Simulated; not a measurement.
SnH$_{4}$OF: geometry relaxation (part 1 of 2)

The run: geometry relaxation of SnH$_{4}$OF, multiplicity 2. Method and program: UKS B3LYP-D4/def2-SVP.

The run did not end well. The input holds or restrains some coordinates. It belongs to a series of runs on one base structure; here: pulled along the bonds that form and break, towards end B.

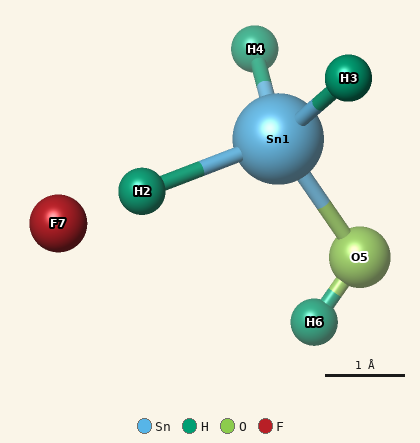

Fig. 1: The input geometry (ball-and-stick view, seen at a tilt; atoms are numbered from 1 in the order of the input). Sticks mark near contacts. Bond lengths as drawn: H–O 1.01 Å, H–Sn 1.74 to 1.99 Å and O–Sn 1.96 Å.

Input:
```yaml
crystal:
  periodic: [false, false, false]
  atoms:
    - { symbol: Sn, position_ang: [0.0, 0.0, 0.0] }
    - { symbol: H, position_ang: [0.0, 0.0, 1.99] }
    - { symbol: H, position_ang: [1.6408, 0.0, -0.5794] }
    - { symbol: H, position_ang: [-0.8195, 1.4198, -0.5794] }
    - { symbol: O, position_ang: [-0.9232, -1.5994, -0.6527] }
    - { symbol: H, position_ang: [-1.3778, -2.065, 0.1197] }
    - { symbol: F, position_ang: [0.0, 0.0, 3.21] }
magnetization:
  spin_polarized: true
  initial_magnetization: 1
basis:
  gaussian: { orbitals: def2-SVP }
hamiltonian:
  xc: b3lyp
  dispersion: d4
relax:
  f_tol: 0.15
  max_steps: 25
  restrain:
    - { distance: [1, 6], at: 0.92, k: 30.0 }
    - { distance: [0, 1], at: 2.94, k: 30.0 }
output:
  orbitals: {}
```

Machine: 2 threads of Arm Neoverse V2, 24 GiB of memory available, shared host.

Run as:
```bash
dft run input.yaml --threads 2 --pin off --max-ram 3072MiB --backend cpu --events-out ev --progress --plain --runs-dir out
```

The program's output:
```
The last accepted step is kept in [file] (removed where the run ends without a failure and the disk answers)
Engine: dft, aarch64-unknown-linux-gnu
Functional definition: B3LYP
  parameter a0 = 0.2
  parameter ax = 0.72
  parameter ac = 0.81
  exchange = (1 - a0 - ax)*slater_x + ax*b88_x + a0*exact_x
  correlation = (1 - ac)*vwn_rpa_c + ac*lyp_c
876 factors; integrals over basis functions are off by at most 3.0e-4 eV
mean field evaluation 1: about -10649.1121 eV, gradient 4.4e1 eV
mean field evaluation 2: about -10599.7281 eV, gradient 1.1e2 eV
mean field evaluation 4: about -10655.8605 eV, gradient 9.9e0 eV
mean field evaluation 8: about -10656.2128 eV, gradient 3.3e-1 eV
mean field evaluation 16: about -10656.2143 eV, gradient 3.3e-4 eV
mean field -10656.21428282 eV, -391.6086518520 hartree, gradient 1.3e-5 eV, S^2 0.754807; 0 other end points of the search recorded, 0 dependent functions left out
the calculation of the forces begins
reference -10656.21451268 eV, -391.6086602995 hartree; 22, 21 occupied and 52, 53 virtual orbitals, 876 factors
relax step   1: F+E_penalty+E_count = -10656.35576704 eV  Δ(F+E_penalty+E_count) = +0.000e0 eV  max|allowed force component| = 3.639e0 eV/Å  E_restraint = 14.88750000 eV  max|allowed force component, restraints' pulls added| = 4.114e1 eV/Å  Δτ_max = 0.0000 Å  (32 SCF iters, accepted)
  distance H 1 - F 6 = 1.2200 Å
  distance Sn 0 - H 1 = 1.9900 Å
these checks for a lower state are left out or cut short: starts, cluster_reference, orbital_swaps, neighbouring_geometries, increment
876 factors; integrals over basis functions are off by at most 3.2e-4 eV
mean field -10656.88592593 eV, -391.6333342811 hartree, gradient 1.6e-5 eV, S^2 0.751437; 0 other end points of the search recorded, 0 dependent functions left out
[... from here on the field's lines of each further geometry are left out, up to the last ...]
relax step   2: F+E_penalty+E_count = -10657.03199526 eV  Δ(F+E_penalty+E_count) = -6.762e-1 eV  max|allowed force component| = 2.797e0 eV/Å  E_restraint = 5.15228813 eV  max|allowed force component, restraints' pulls added| = 2.314e1 eV/Å  Δτ_max = 0.1948 Å  (35 SCF iters, accepted)
relax step   3: F+E_penalty+E_count = -10656.78742190 eV  Δ(F+E_penalty+E_count) = +2.446e-1 eV  max|allowed force component| = 6.335e0 eV/Å  E_restraint = 0.89990943 eV  max|allowed force component, restraints' pulls added| = 8.449e0 eV/Å  Δτ_max = 0.1944 Å  (31 SCF iters, accepted)
relax step   4: F+E_penalty+E_count = -10657.05717060 eV  Δ(F+E_penalty+E_count) = -2.697e-1 eV  max|allowed force component| = 1.766e0 eV/Å  E_restraint = 0.04994958 eV  max|allowed force component, restraints' pulls added| = 2.335e0 eV/Å  Δτ_max = 0.1942 Å  (32 SCF iters, accepted)
relax step   5: F+E_penalty+E_count = -10657.35439116 eV  Δ(F+E_penalty+E_count) = -2.972e-1 eV  max|allowed force component| = 5.561e-1 eV/Å  E_restraint = 0.02378798 eV  max|allowed force component, restraints' pulls added| = 1.647e0 eV/Å  Δτ_max = 0.1999 Å  (32 SCF iters, accepted)
relax step   6: F+E_penalty+E_count = -10657.35930279 eV  Δ(F+E_penalty+E_count) = -4.912e-3 eV  max|allowed force component| = 1.508e0 eV/Å  E_restraint = 0.02295322 eV  max|allowed force component, restraints' pulls added| = 2.632e0 eV/Å  Δτ_max = 0.1927 Å  (33 SCF iters, accepted)
relax step   7: F+E_penalty+E_count = -10657.35305257 eV  Δ(F+E_penalty+E_count) = +6.250e-3 eV  max|allowed force component| = 2.244e0 eV/Å  E_restraint = 0.08410393 eV  max|allowed force component, restraints' pulls added| = 3.889e0 eV/Å  Δτ_max = 0.1947 Å  (35 SCF iters, rejected (line search))
relax step   8: F+E_penalty+E_count = -10657.42816920 eV  Δ(F+E_penalty+E_count) = -6.887e-2 eV  max|allowed force component| = 2.677e-1 eV/Å  E_restraint = 0.00249218 eV  max|allowed force component, restraints' pulls added| = 6.196e-1 eV/Å  Δτ_max = 0.0974 Å  (32 SCF iters, accepted)
relax step   9: F+E_penalty+E_count = -10657.45276623 eV  Δ(F+E_penalty+E_count) = -2.460e-2 eV  max|allowed force component| = 1.215e-1 eV/Å  E_restraint = 0.00131898 eV  max|allowed force component, restraints' pulls added| = 3.111e-1 eV/Å  Δτ_max = 0.1000 Å  (32 SCF iters, accepted)
relax step  10: F+E_penalty+E_count = -10657.47374767 eV  Δ(F+E_penalty+E_count) = -2.098e-2 eV  max|allowed force component| = 1.076e-1 eV/Å  E_restraint = 0.00118141 eV  max|allowed force component, restraints' pulls added| = 2.793e-1 eV/Å  Δτ_max = 0.1500 Å  (32 SCF iters, accepted)
relax step  11: F+E_penalty+E_count = -10657.47702944 eV  Δ(F+E_penalty+E_count) = -3.282e-3 eV  max|allowed force component| = 1.159e-1 eV/Å  E_restraint = 0.00064062 eV  max|allowed force component, restraints' pulls added| = 1.239e-1 eV/Å  Δτ_max = 0.0285 Å  (32 SCF iters, accepted)
relax step  12: F+E_penalty+E_count = -10657.37428997 eV  Δ(F+E_penalty+E_count) = +1.027e-1 eV  max|allowed force component| = 2.304e0 eV/Å  E_restraint = 0.09088773 eV  max|allowed force component, restraints' pulls added| = 4.099e0 eV/Å  Δτ_max = 0.1954 Å  (37 SCF iters, rejected (line search))
relax step  13: F+E_penalty+E_count = -10657.48785608 eV  Δ(F+E_penalty+E_count) = -1.083e-2 eV  max|allowed force component| = 1.793e-1 eV/Å  E_restraint = 0.00205810 eV  max|allowed force component, restraints' pulls added| = 4.399e-1 eV/Å  Δτ_max = 0.0943 Å  (32 SCF iters, accepted)
relax step  14: F+E_penalty+E_count = -10657.49996937 eV  Δ(F+E_penalty+E_count) = -1.211e-2 eV  max|allowed force component| = 1.148e-1 eV/Å  E_restraint = 0.00146657 eV  max|allowed force component, restraints' pulls added| = 3.014e-1 eV/Å  Δτ_max = 0.0995 Å  (32 SCF iters, accepted)
relax step  15: F+E_penalty+E_count = -10657.50530471 eV  Δ(F+E_penalty+E_count) = -5.335e-3 eV  max|allowed force component| = 9.895e-1 eV/Å  E_restraint = 0.01412824 eV  max|allowed force component, restraints' pulls added| = 1.801e0 eV/Å  Δτ_max = 0.1437 Å  (32 SCF iters, rejected (line search))
relax step  16: F+E_penalty+E_count = -10657.50877835 eV  Δ(F+E_penalty+E_count) = -8.809e-3 eV  max|allowed force component| = 1.090e-1 eV/Å  E_restraint = 0.00140332 eV  max|allowed force component, restraints' pulls added| = 2.710e-1 eV/Å  Δτ_max = 0.0719 Å  (31 SCF iters, accepted)
relax step  17: F+E_penalty+E_count = -10657.51808580 eV  Δ(F+E_penalty+E_count) = -9.307e-3 eV  max|allowed force component| = 1.575e-1 eV/Å  E_restraint = 0.00194639 eV  max|allowed force component, restraints' pulls added| = 3.919e-1 eV/Å  Δτ_max = 0.0731 Å  (30 SCF iters, accepted)
relax step  18: F+E_penalty+E_count = -10657.53194568 eV  Δ(F+E_penalty+E_count) = -1.386e-2 eV  max|allowed force component| = 9.000e-2 eV/Å  E_restraint = 0.00138622 eV  max|allowed force component, restraints' pulls added| = 2.732e-1 eV/Å  Δτ_max = 0.1125 Å  (31 SCF iters, accepted)
relax step  19: F+E_penalty+E_count = -10657.54214741 eV  Δ(F+E_penalty+E_count) = -1.020e-2 eV  max|allowed force component| = 2.340e-1 eV/Å  E_restraint = 0.00042051 eV  max|allowed force component, restraints' pulls added| = 9.229e-2 eV/Å  Δτ_max = 0.0993 Å  (31 SCF iters, accepted)
relax step  20: F+E_penalty+E_count = -10657.54456033 eV  Δ(F+E_penalty+E_count) = -2.413e-3 eV  max|allowed force component| = 9.698e-1 eV/Å  E_restraint = 0.01171763 eV  max|allowed force component, restraints' pulls added| = 1.797e0 eV/Å  Δτ_max = 0.1917 Å  (31 SCF iters, rejected (line search))
relax step  21: F+E_penalty+E_count = -10657.54922945 eV  Δ(F+E_penalty+E_count) = -7.082e-3 eV  max|allowed force component| = 1.844e-1 eV/Å  E_restraint = 0.00234001 eV  max|allowed force component, restraints' pulls added| = 5.509e-1 eV/Å  Δτ_max = 0.0935 Å  (30 SCF iters, accepted)
relax step  22: F+E_penalty+E_count = -10657.55706265 eV  Δ(F+E_penalty+E_count) = -7.833e-3 eV  max|allowed force component| = 3.961e-2 eV/Å  E_restraint = 0.00138012 eV  max|allowed force component, restraints' pulls added| = 3.048e-1 eV/Å  Δτ_max = 0.0999 Å  (31 SCF iters, accepted)
relax step  23: F+E_penalty+E_count = -10657.56773374 eV  Δ(F+E_penalty+E_count) = -1.067e-2 eV  max|allowed force component| = 9.444e-2 eV/Å  E_restraint = 0.00196991 eV  max|allowed force component, restraints' pulls added| = 3.868e-1 eV/Å  Δτ_max = 0.1447 Å  (32 SCF iters, accepted)
the calculation of the forces begins
reference -10657.41848454 eV, -391.6529054490 hartree; 22, 21 occupied and 52, 53 virtual orbitals, 876 factors
relax step  24: F+E_penalty+E_count = -10657.57265178 eV  Δ(F+E_penalty+E_count) = -4.918e-3 eV  max|allowed force component| = 5.275e-1 eV/Å  E_restraint = 0.00596815 eV  max|allowed force component, restraints' pulls added| = 1.087e0 eV/Å  Δτ_max = 0.1900 Å  (30 SCF iters, accepted)
  distance H 1 - F 6 = 0.9391 Å
  distance Sn 0 - H 1 = 2.9458 Å
these checks for a lower state are left out or cut short: starts, cluster_reference, orbital_swaps, neighbouring_geometries, increment
877 factors; integrals over basis functions are off by at most 4.0e-4 eV
mean field -10657.42984287 eV, -391.6533228600 hartree, gradient 1.5e-5 eV, S^2 0.752851; 0 other end points of the search recorded, 0 dependent functions left out
the calculation of the forces begins
reference -10657.43007655 eV, -391.6533314475 hartree; 22, 21 occupied and 52, 53 virtual orbitals, 877 factors
relax step  25: F+E_penalty+E_count = -10657.58709927 eV  Δ(F+E_penalty+E_count) = -1.445e-2 eV  max|allowed force component| = 5.875e-1 eV/Å  E_restraint = 0.00564971 eV  max|allowed force component, restraints' pulls added| = 8.529e-1 eV/Å  Δτ_max = 0.1944 Å  (32 SCF iters, accepted)
  distance H 1 - F 6 = 0.9366 Å
  distance Sn 0 - H 1 = 2.9501 Å
```

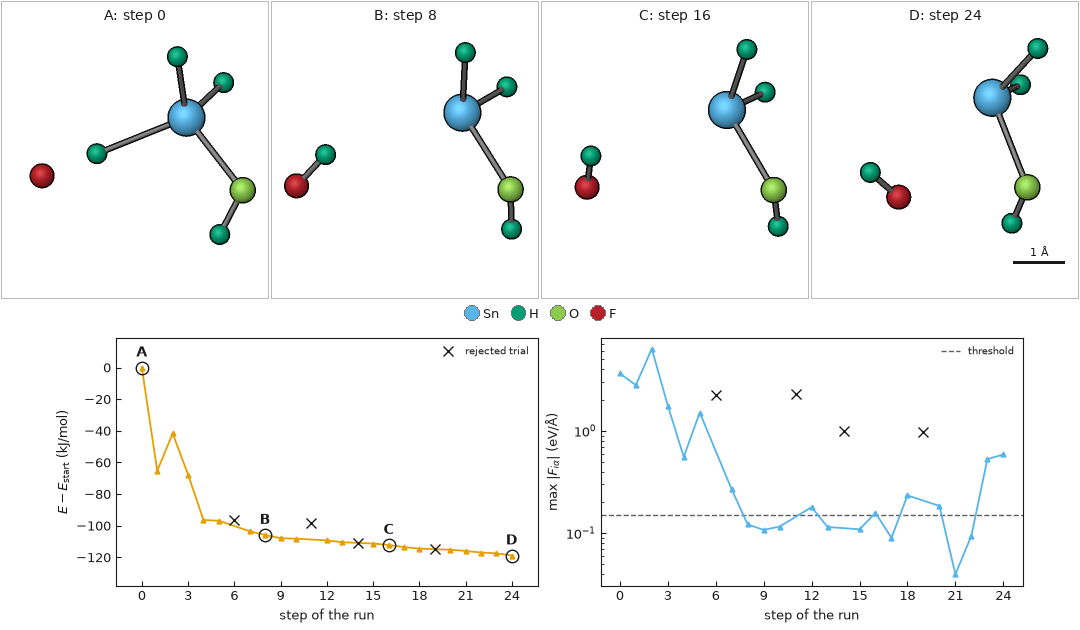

Fig. 2: Frames of the restrained relaxation (ball-and-stick view, seen at a tilt) above the curves, on which the letters mark them (the first geometry is step 0 here and step 1 in the log).

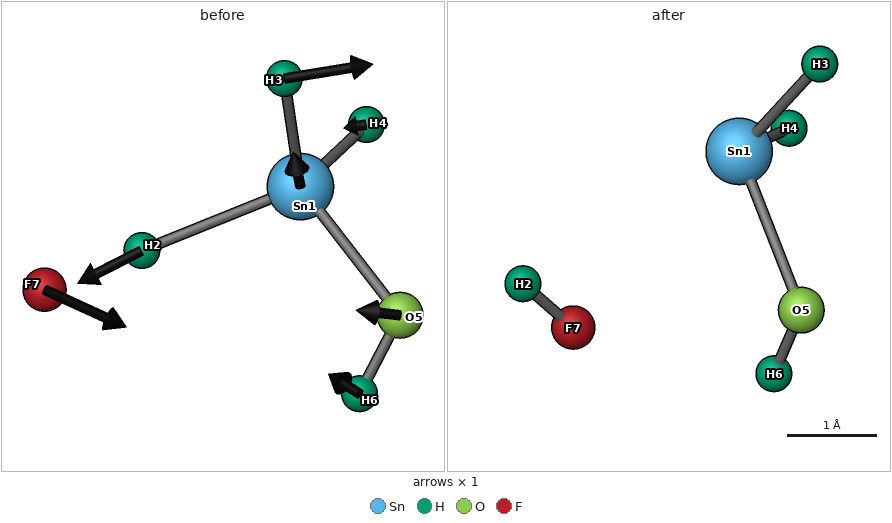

Fig. 3: Before (left) and after (right) the restrained relaxation, at one scale (ball-and-stick view, seen at a tilt). The black arrows give the displacements, at true length. The relaxation stopped without meeting its thresholds, so the last structure isn't shown to be converged. Over 24 geometry steps the energy falls by 118.8 kJ/mol. The largest force component goes from 3.6 to 0.59 eV/Å. The line search rejected the trial steps at points 6, 11, 14, 19 (counted from 0) and went back. The largest move after the best rigid fit is that of F7, 1.06 Å. Largest moves by element: F 1.06 Å, H 1.03 Å, O 0.53 Å, Sn 0.47 Å. Among the contacts that change: Sn1–H2 1.990 → 2.950 Å, H2–F7 1.220 → 0.937 Å, Sn1–O5 1.959 → 2.014 Å, O5–H6 1.010 → 0.982 Å. New bonds form: H2–F7 (1.22 → 0.94 Å). Bonds break: Sn1–H2 (1.99 → 2.95 Å). Among the angles that change: H3–Sn1–O5 109.5° → 97.2°, H4–Sn1–O5 109.5° → 107.3°. (Atoms are counted from 1 in the order of the input.)

Run time: the B3LYP-D4/def2-SVP relaxation behind this (7 atoms in its input) lasted 61 s of wall time on 2 threads of Arm Neoverse V2. The machine was shared with other jobs. The program was a development build.
